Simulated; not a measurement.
# Calculations on C3H5BF2

### Relaxation

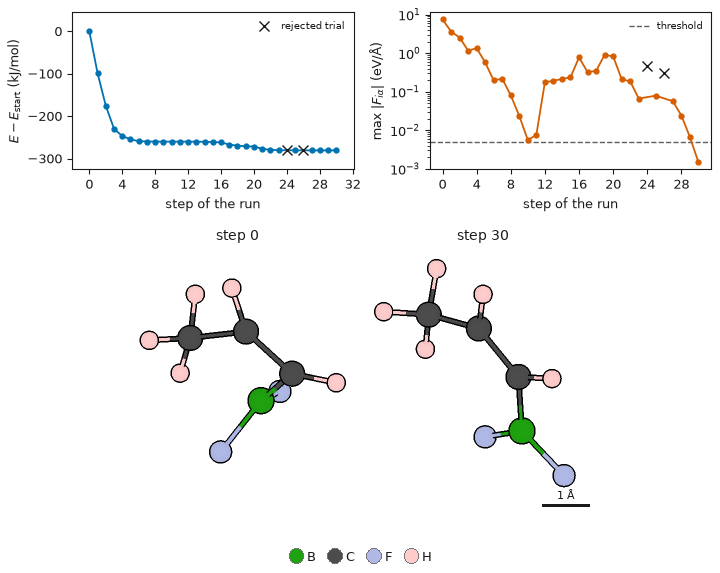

First and last geometry of a relaxation of C₃H₅BF₂ (started from a transition state, displaced along its imaginary mode), with the history of the run. A ball-and-stick model, seen from a free direction.

Theory: RKS PBE0-D4/def2-TZVP. Settings: force threshold 0.005 eV/Å; at most 200 steps.

Q: What do the curves and the structures tell?

A: It converged. An F atom moves most after the best rigid fit: 2.17 Å. By element the largest moves are F 2.17 Å, B 0.74 Å, H 0.66 Å, C 0.52 Å. Some distances before and after: B–C 2.031 → 3.193 Å, B–C 1.817 → 2.582 Å, C–C 1.651 → 1.486 Å, B–C 1.382 → 1.539 Å. Among the angles between lasting bonds that change: B–C–C 83.7° → 127.5°, B–C–H 138.2° → 115.8°, C–C–H 138.1° → 116.8°. Among other motions, torsion angles change about B–C by about 90°. The energy falls by 280.8 kJ/mol in 28 accepted moves (30 points after the start). The largest force component goes from 7.6 to 0.0015 eV/Å. The line search rejected the trial steps at points 24, 26 of the run, counted from 0.

### Relaxation

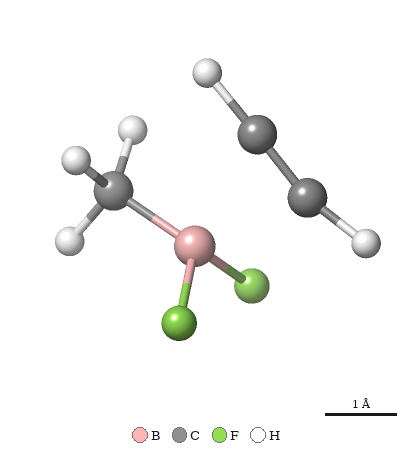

This is the input geometry for a relaxation of C3H5BF2 (started from a transition state, displaced along its imaginary mode). A ball-and-stick model, seen at a tilt.

All numbers below come from an electronic-structure code, RKS PBE0-D4/def2-TZVP.

The input:
```yaml
crystal:
  periodic: [false, false, false]
  atoms:
    - {symbol: B, position_ang: [-0.196841, -0.404493, -0.463807]}
    - {symbol: C, position_ang: [0.949951, 0.414217, -0.803065]}
    - {symbol: F, position_ang: [-1.399516, -0.217814, -1.241176]}
    - {symbol: F, position_ang: [-0.004926, -1.836666, -0.421945]}
    - {symbol: C, position_ang: [-1.186951, -0.368259, 1.295261]}
    - {symbol: C, position_ang: [-0.340162, 0.408281, 1.384795]}
    - {symbol: H, position_ang: [1.192028, 0.095874, -1.814636]}
    - {symbol: H, position_ang: [1.810913, 0.251705, -0.113023]}
    - {symbol: H, position_ang: [0.717234, 1.501771, -0.761113]}
    - {symbol: H, position_ang: [-2.040865, -1.013547, 1.481583]}
    - {symbol: H, position_ang: [0.499136, 1.169031, 1.457126]}
basis:
  gaussian: {orbitals: def2-TZVP}
hamiltonian: {xc: pbe0, dispersion: d4}
relax: {f_tol: 0.005, max_steps: 200}
```

Command:
```bash
dft run in.yaml --threads 8 --pin off --events-out ev --progress --plain --max-ram 19148MiB
```

### What does the optimiser find from here?

The energy falls by 1.578 eV in 11 accepted moves (13 points after the start). Largest force component: 6.4 eV/Å at the start, 0.0014 eV/Å at the end. The line search rejected the trial steps at points 9, 12 of the run, counted from 0. H11 moves most after the best rigid fit: 0.86 Å. By element the largest moves are H 0.86 Å, C 0.72 Å, B 0.63 Å, F 0.24 Å. Among the contacts that change: B1–C6 2.024 → 3.362 Å, B1–C5 2.019 → 3.145 Å, B1–F4 1.446 → 1.325 Å, B1–F3 1.444 → 1.325 Å. Among the angles between lasting bonds that change: C6–C5–H10 164.7° → 179.7°, F3–B1–F4 104.7° → 115.6°, B1–C2–H7 103.2° → 109.0°.

Final geometry:

```xyz
11

B    -0.1352   -0.6464   -1.0445
C     1.0602    0.3447   -1.1234
F    -1.3518   -0.3170   -1.4519
F     0.0150   -1.9013   -0.6475
C    -1.3351   -0.2252    1.8321
C    -0.5044    0.6089    2.0519
H     1.5347    0.2534   -2.1074
H     1.8226    0.1192   -0.3770
H     0.7348    1.3802   -1.0185
H    -2.0718   -0.9680    1.6313
H     0.2311    1.3517    2.2549
```

After the run, drawn alike:

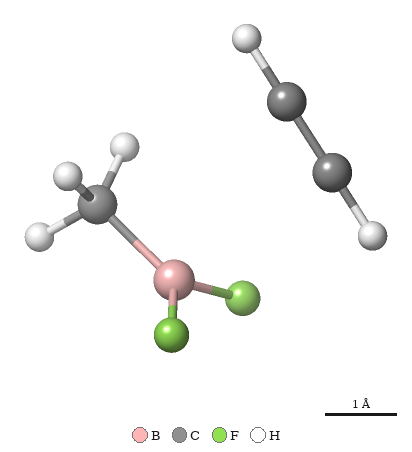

### Reaction

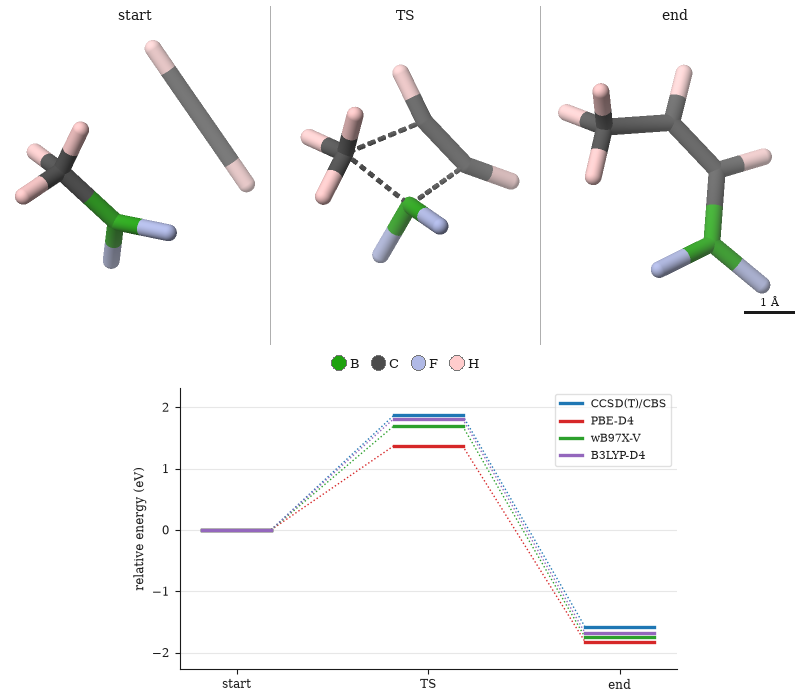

A reaction step of C$_{3}$H$_{5}$BF$_{2}$, with its energy diagram. Style: stick. Shown at a tilt. Dashed sticks mark bonds that form or break.

Stationary points at PBE0-D4/def2-TZVP, single-point energies with CCSD(T)/CBS, PBE-D4, wB97X-V, B3LYP-D4 (def2-TZVPP where no basis is named). The energies are electronic, without zero-point or thermal terms, and both ends are the relaxed geometries reached downhill from the saddle, with any fragments still in contact. CCSD(T)/CBS stands for a frozen-core estimate: MP2 correlation extrapolated from def2-TZVPP and def2-QZVPP, CCSD(T) minus MP2 from the smaller set.

Q: What happens, and what does it cost?

A: Counted by bonded pieces, the start holds CH₃BF₂ + C₂H₂ and the end holds C₃H₅BF₂. From the start over the saddle to the end, bonds form: B–C (3.15 → 1.68 → 1.54 Å), C–C (3.55 → 2.09 → 1.49 Å). A bond breaks: B–C (1.55 → 1.73 → 3.19 Å). The saddle has one imaginary mode, 585i cm⁻¹. The end the start keeps a soft imaginary mode of 27i cm⁻¹, so it isn't quite a minimum. With CCSD(T)/CBS the barrier is 1.87 eV from the start and 3.45 eV from the end, and the end lies 1.59 eV below the start.

```
      level  barrier from the start (eV)  barrier from the end (eV)  the end less the start (eV)
CCSD(T)/CBS                         1.87                       3.45                        −1.59
     PBE-D4                         1.37                       3.20                        −1.83
    wB97X-V                         1.69                       3.45                        −1.75
   B3LYP-D4                         1.81                       3.50                        −1.68
```

Against CCSD(T)/CBS, B3LYP-D4 comes closest on the barrier from the start (−0.05 eV) and PBE-D4 misses most (−0.50 eV).

Limits of the set-up: the start holds two separate molecules, 3.1 Å apart at their closest, whose relative position is a soft coordinate.

### Path

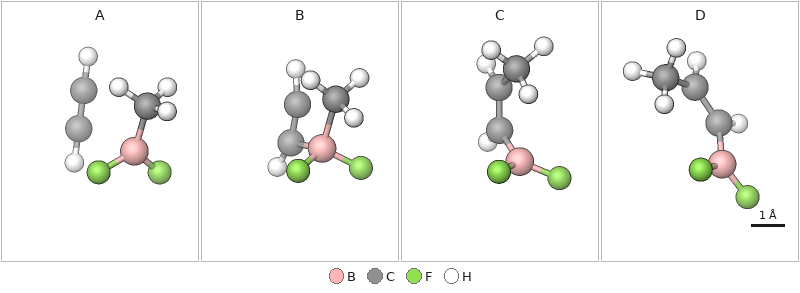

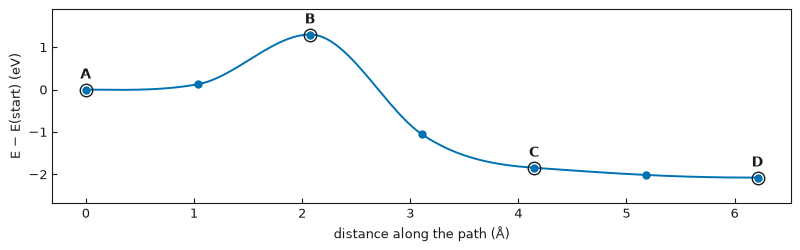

A search for the minimum-energy path of C₃H₅BF₂, made up at the start of CH3BF2 and C2H2 by the nudged elastic band. Images are numbered from 0 (start) to 6 (end). Frames A to D are images 0, 2, 4, 6. The picture is a ball-and-stick view, seen from a free direction.

All numbers below come from RKS PBE0-D4/def2-SVP.

Input file:
```yaml
crystal:
  periodic: [false, false, false]
  atoms:
    - {symbol: B, position_ang: [-0.131359, -0.644312, -1.046288]}
    - {symbol: C, position_ang: [1.062720, 0.348770, -1.119733]}
    - {symbol: F, position_ang: [-1.347428, -0.315782, -1.456277]}
    - {symbol: F, position_ang: [0.019585, -1.899862, -0.651665]}
    - {symbol: C, position_ang: [-1.339701, -0.231258, 1.827995]}
    - {symbol: C, position_ang: [-0.510909, 0.603546, 2.051874]}
    - {symbol: H, position_ang: [1.539978, 0.260333, -2.102676]}
    - {symbol: H, position_ang: [1.823479, 0.122777, -0.371783]}
    - {symbol: H, position_ang: [0.735504, 1.383604, -1.013436]}
    - {symbol: H, position_ang: [-2.074788, -0.974704, 1.623497]}
    - {symbol: H, position_ang: [0.222920, 1.346989, 2.258492]}
basis:
  gaussian: {orbitals: def2-SVP}
hamiltonian: {xc: pbe0, dispersion: d4}
neb:
  images: 5
  climbing: true
  max_iterations: 40
  initial_path: idpp
  final_atoms:
    - {symbol: B, position_ang: [-1.179044, -1.202189, -0.626362]}
    - {symbol: C, position_ang: [1.307452, 0.745633, -0.155586]}
    - {symbol: F, position_ang: [-2.281618, -1.937116, -0.655385]}
    - {symbol: F, position_ang: [-0.352094, -1.373502, -1.649407]}
    - {symbol: C, position_ang: [-0.931480, -0.233254, 0.542885]}
    - {symbol: C, position_ang: [0.120248, 0.576404, 0.721450]}
    - {symbol: H, position_ang: [1.280709, 0.113650, -1.039771]}
    - {symbol: H, position_ang: [2.219978, 0.527175, 0.408960]}
    - {symbol: H, position_ang: [1.390211, 1.791396, -0.469844]}
    - {symbol: H, position_ang: [-1.704108, -0.208473, 1.307784]}
    - {symbol: H, position_ang: [0.129748, 1.200378, 1.615277]}
```

Launched with:
```bash
dft run in.yaml --threads 8 --pin off --events-out ev --progress --plain --max-ram 19148MiB
```

Question: Read off the barrier and say what moves.

Answer: The energy climbs by 1.30 eV to image 2 and then falls by 3.38 eV, so the end point sits at −2.08 eV. Breaking: B–C (1.55 → 3.19 Å). Forming: B–C (3.15 → 1.54 Å), C–C (3.55 → 1.49 Å). The band converged in 21 iterations. The largest component of the band force went from 4.4 to 0.044 eV/Å. The climbing image converged on the top of the path. The largest force component is 0.63 eV/Å at the start and 0.32 eV/Å at the end; unless such forces sit on atoms held in place, that end is no minimum, and the barrier measured from it can be far off.

Limits of the set-up: the start holds two separate molecules, 3.1 Å apart at their closest, whose relative position is a soft coordinate.

The run took 2.4 min on 8 threads of Intel Xeon Platinum 8259CL @ 2.50GHz, on a shared host.
